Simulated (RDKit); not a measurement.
# C2H4BClN− (SMILES C[BH-](Cl)C#N) at UFF

Aim: a geometry optimisation of C2H4BClN−. Input form: a Python script.

The results are computed with RDKit 2026.09.1.

1 further run of the same task is left out (set aside as unsound or not needed).

### Step 1. The molecule

C2H4BClN− has 9 atoms, charge -1, and is taken as a singlet. As SMILES, `C[BH-](Cl)C#N`. The coordinates come from a GFN2-xTB relaxation. The run starts from this shape.

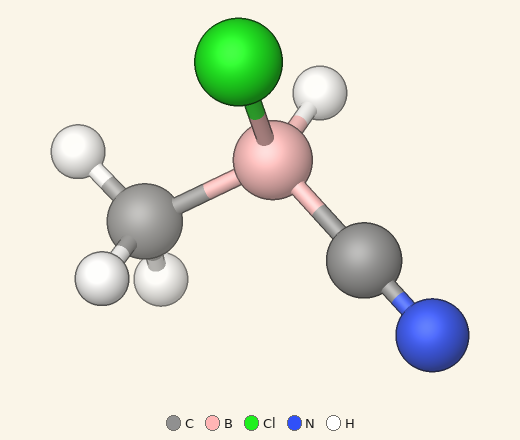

Viewed from a chosen angle; carbon grey, boron pink, chlorine green, nitrogen blue, hydrogen white.

### Step 2. A structure relaxation at UFF

Input file mol.sdf:

```

     RDKit          3D

  9  8  0  0  0  0  0  0  0  0999 V2000
   -0.5773   -0.9270   -0.1586 C   0  0  0  0  0  0  0  0  0  0  0  0
    0.3005    0.2906    0.4853 B   0  0  1  0  0  0  0  0  0  0  0  0
    2.1285   -0.2735    0.6065 Cl  0  0  0  0  0  0  0  0  0  0  0  0
    0.3000    1.5293   -0.4513 C   0  0  0  0  0  0  0  0  0  0  0  0
    0.2797    2.4546   -1.1399 N   0  0  0  0  0  0  0  0  0  0  0  0
   -1.6260   -0.6363   -0.2568 H   0  0  0  0  0  0  0  0  0  0  0  0
   -0.2238   -1.2098   -1.1511 H   0  0  0  0  0  0  0  0  0  0  0  0
   -0.5432   -1.8212    0.4656 H   0  0  0  0  0  0  0  0  0  0  0  0
   -0.0383    0.5932    1.6003 H   0  0  0  0  0  0  0  0  0  0  0  0
  2  1  1  0
  3  2  1  0
  4  2  1  0
  5  4  3  0
  6  1  1  0
  7  1  1  0
  8  1  1  0
  2  9  1  1
M  CHG  1   2  -1
M  END
$$$$
```

Input file ff.py:

```python
# UFF minimise with RDKit
import json
import numpy as np
from rdkit import Chem
from rdkit.Chem import AllChem

mol = Chem.MolFromMolFile("mol.sdf", removeHs=False)
symbols = [a.GetSymbol() for a in mol.GetAtoms()]
start = mol.GetConformer().GetPositions().copy()

ff = AllChem.UFFGetMoleculeForceField(mol)
e0 = ff.CalcEnergy()
print(f"start   E = {e0:.5f} kcal/mol")
path, flag, n = [], 1, 0
while flag and n < 2000:
    flag = ff.Minimize(maxIts=50, forceTol=0.0001)
    n += 50
    path.append((n, ff.CalcEnergy(), mol.GetConformer().GetPositions().tolist()))
    print(f"{n:5d}   E = {path[-1][1]:.5f} kcal/mol")
print("converged" if flag == 0 else "iteration limit reached")
final = mol.GetConformer().GetPositions()
for a, p in zip(symbols, final):
    print(f"{a:<2} {p[0]:11.5f} {p[1]:11.5f} {p[2]:11.5f}")
print(f"energy gained {e0 - path[-1][1]:.4f} kcal/mol")
json.dump(dict(symbols=symbols, start=start.tolist(), start_energy=e0, energy=path[-1][1], final=final.tolist(), path=path, success=flag == 0), open("results.json", "w"))
```

Command:

```console
$ python ff.py
```

The program printed:

```text
start   E = 2.37584 kcal/mol
   50   E = -0.26606 kcal/mol
converged
C     -0.56246    -0.90840    -0.15406
B      0.33722     0.26462     0.46335
Cl     2.09473    -0.30694     0.62136
C      0.28599     1.51111    -0.45044
N      0.24746     2.44386    -1.13420
H     -1.61663    -0.57077    -0.24071
H     -0.18549    -1.19232    -1.15929
H     -0.52449    -1.79599     0.51130
H     -0.07624     0.55474     1.54269
energy gained 2.6419 kcal/mol
```

Run time: 0.22 s. Hardware: 1 thread of AMD EPYC 7R43 (Zen 3), shared host.

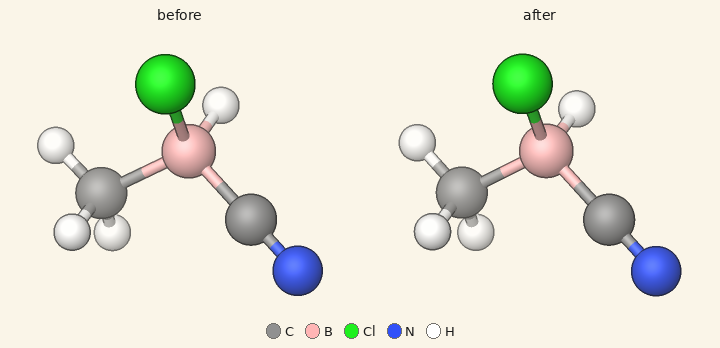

Before and after, at one scale.

After the run. Bond lengths: C1–B2 1.602 Å, B2–Cl3 1.855 Å, B2–C4 1.546 Å, C4–N5 1.157 Å, C1–H6 1.110 Å, C1–H7 1.110 Å, C1–H8 1.110 Å, B2–H9 1.192 Å. Some angles: C1–B2–Cl3 109.8°, C1–B2–C4 110.1°, Cl3–B2–C4 109.3°, B2–C4–N5 180.0°, C1–B2–H9 109.4°, Cl3–B2–H9 109.1°, C4–B2–H9 109.1°, B2–C1–H6 109.9°, B2–C1–H7 110.2°, B2–C1–H8 109.6°.

### Step 3. Results

At UFF:

| quantity | value |
| --- | --- |
| steric energy (arbitrary zero) | -0.00042 Eh |

In words: At the final geometry: Bond lengths: C1–B2 1.602 Å, B2–Cl3 1.855 Å, B2–C4 1.546 Å, C4–N5 1.157 Å, C1–H6 1.110 Å, C1–H7 1.110 Å, C1–H8 1.110 Å, B2–H9 1.192 Å. Some angles: C1–B2–Cl3 109.8°, C1–B2–C4 110.1°, Cl3–B2–C4 109.3°, B2–C4–N5 180.0°, C1–B2–H9 109.4°, Cl3–B2–H9 109.1°, C4–B2–H9 109.1°, B2–C1–H6 109.9°, B2–C1–H7 110.2°, B2–C1–H8 109.6°.
